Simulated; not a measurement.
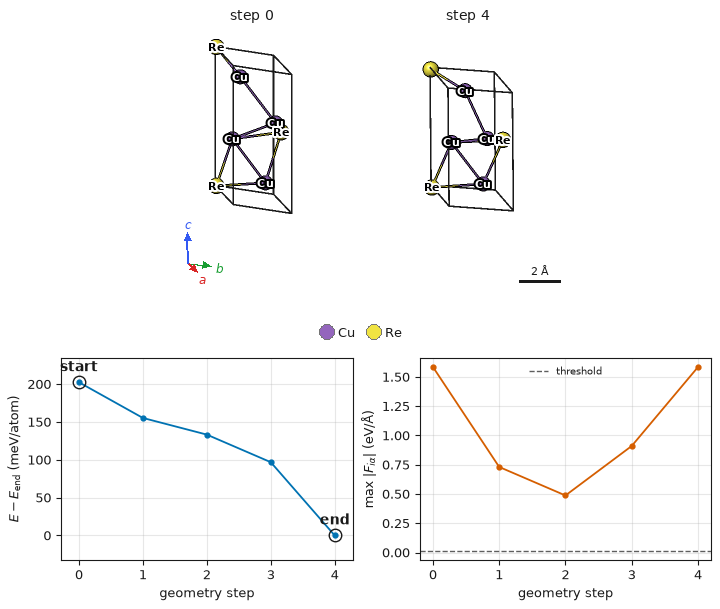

First and last geometry of a relaxation of solid Cu2Re (built on the fluorite_225 type) (coarse preliminary run), with the history of the run. The picture is a ball-and-stick view of the cell of the calculation, reduced to other axes, seen slightly off an axis. Lengths and directions refer to the drawn axes.

Level of theory: DFT PBE, scalar-relativistic, plane waves, PAW. Set-up: plane-wave cutoff 420 eV; k-point mesh 8 × 8 × 8; occupations gaussian; smearing width 0.1 eV; no spin polarisation; cell and atoms relaxed; force threshold 0.015 eV/Å; at most 120 steps.

> What do the curves and the structures tell?

The run was cut off at its time limit before the relaxation converged, so the last structure is only a point on the way. The atom that moves furthest relative to the cell is a Cu atom (0.55 Å along [0 −3 −1]). Largest moves by element: Cu 0.55 Å, Re 0.41 Å. The drawn cell changes as follows: a 4.088 → 4.188 Å (+2.4 %), b 4.103 → 4.350 Å (+6.0 %), c 7.022 → 5.948 Å (−15.3 %), α 105.6° → 102.1°, β 90.1° → 91.8°, γ 119.5° → 118.8°; the volume changes by −5.8 %. Near-neighbour distances that change, for instance: Cu–Cu 2.967 → 2.554 Å, Cu–Cu 2.971 → 2.607 Å, Cu–Cu 2.917 → 2.556 Å, Cu–Cu 2.886 → 2.586 Å. The space group stays P1 (No. 1). The energy falls by 202 meV per atom in 4 geometry steps. Largest force component: 1.6 eV/Å at the start, 1.6 eV/Å at the end. Pressure: −1.76 GPa at the start and −2.89 GPa at the end. Cost: 26 min on 1 thread of Arm Neoverse V1, with other jobs on the host, peak memory 1.3 GiB.
